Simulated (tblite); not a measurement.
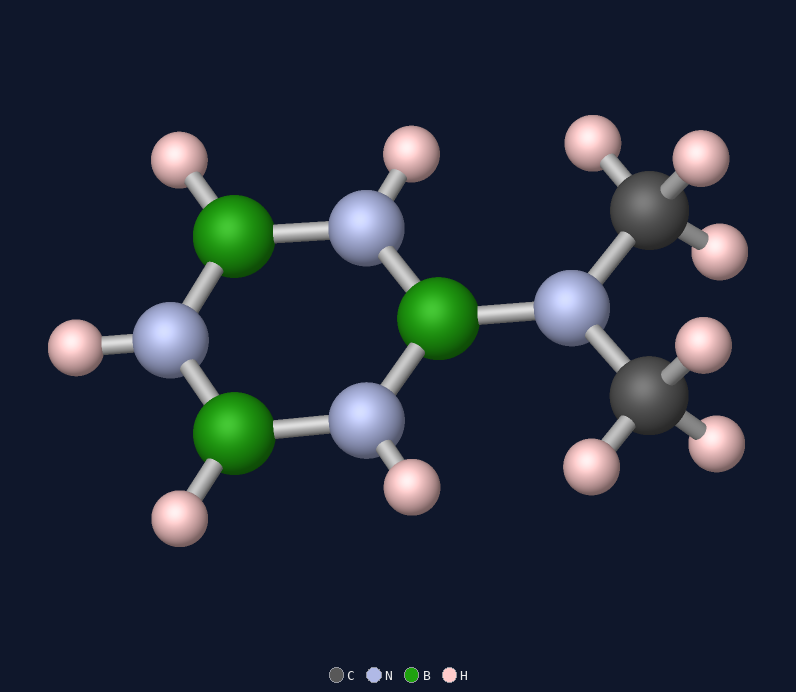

Figure made from data computed with tblite.

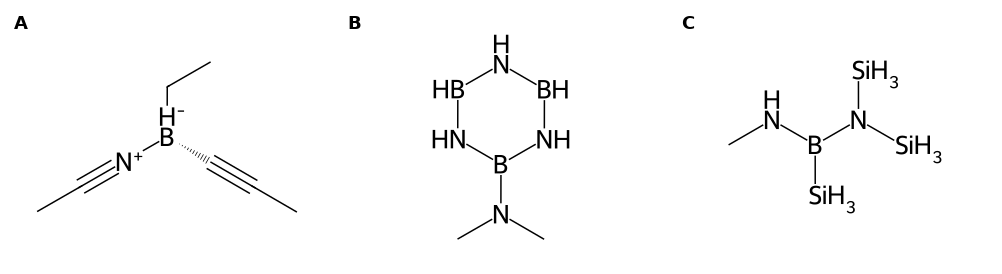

**The first picture shows one of the molecules drawn in the second. Which?**

B, `CN(C)B1NBNBN1`.

Timing: 3 timed runs behind this (inputs of 20 to 21 atoms) needed 0.7 to 0.86 s of wall time each, on one thread of various AMD EPYC, Arm Neoverse and Intel Xeon processors. The hosts were shared, so the times are rough.
